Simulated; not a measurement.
C2H5Br4NW (charge +1, doublet)

```yaml
atoms:
  - { symbol: W, position_ang: [0.3660, 0.1676, -1.8825] }
  - { symbol: N, position_ang: [0.4205, 0.0772, -0.1770] }
  - { symbol: C, position_ang: [0.3610, 0.0515, 1.2475] }
  - { symbol: C, position_ang: [-1.0738, -0.0409, 1.7586] }
  - { symbol: H, position_ang: [0.9702, -0.8114, 1.5766] }
  - { symbol: H, position_ang: [0.8685, 0.9663, 1.6082] }
  - { symbol: H, position_ang: [-1.0494, -0.0564, 2.8578] }
  - { symbol: H, position_ang: [-1.6663, 0.8281, 1.4386] }
  - { symbol: H, position_ang: [-1.5624, -0.9619, 1.4103] }
  - { symbol: Br, position_ang: [2.8143, -0.3112, -2.5732] }
  - { symbol: Br, position_ang: [0.7488, 2.4915, -2.3191] }
  - { symbol: Br, position_ang: [-1.9588, -0.0999, -2.3841] }
  - { symbol: Br, position_ang: [0.7613, -2.3003, -2.5617] }
```

Geometry: r2SCAN-D4/def2-SVP; core potentials replace the inner electrons of W.

Theory: UKS PBE0-D4/def2-TZVP.

> What can the converged electron density, electron localisation function and spin density tell about the bonding?

C–N (1.43 Å): the density is about 2 e/Å³ at the midpoint, with its minimum of 1.8 e/Å³ about 0.5 Å from C; the ELF peaks at about 0.90 between the atoms: a covalent bond.
C–C (1.53 Å): ρ is about 1.6 e/Å³ halfway; the ELF peaks at about 0.95 between the atoms (a covalent bond).
W–N (1.71 Å): ρ at the midpoint is about 1.8 e/Å³; the ELF peaks at about 0.80 in the valence shell of N, 0.6 Å from its nucleus, and is about 0.30 at the midpoint.
W–Br (2.39 Å): the density is about 0.72 e/Å³ at the midpoint; the ELF peaks at about 0.75 in the valence shell of Br, 1.0 Å from its nucleus, and is about 0.55 at the midpoint.
The unpaired spin (1 electron) lies mostly on Br10 (about 0.5) and Br13 (about 0.5), in electrons by Hirshfeld's partition.

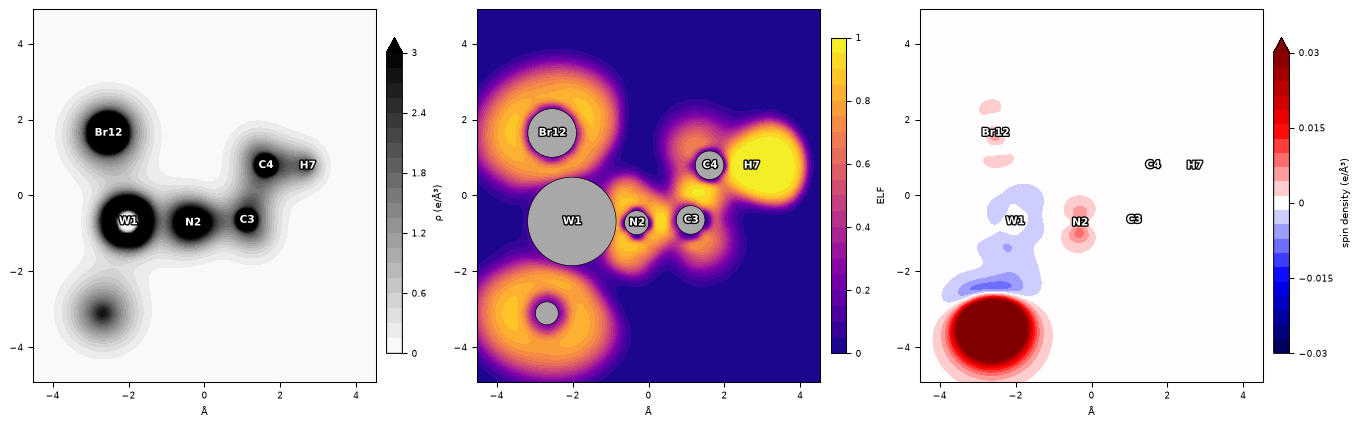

Computed electron density, electron localisation function and spin density on the plane of atoms C3, C4 and H7, in this order. Grey discs cover the atomic cores in the ELF map. 

The PBE0-D4/def2-TZVP single point behind this (13 atoms in its input) took 19 s of wall time on one NVIDIA H100 GPU, with 2 threads of AMD EPYC 7R13. The command was `dft run in.yaml --threads 2 --pin off --events-out ev --progress --plain --max-ram 32768MiB --backend cuda --devices 0, --max-vram 18GiB`. The host and GPU were shared with other jobs. The program was a development build.
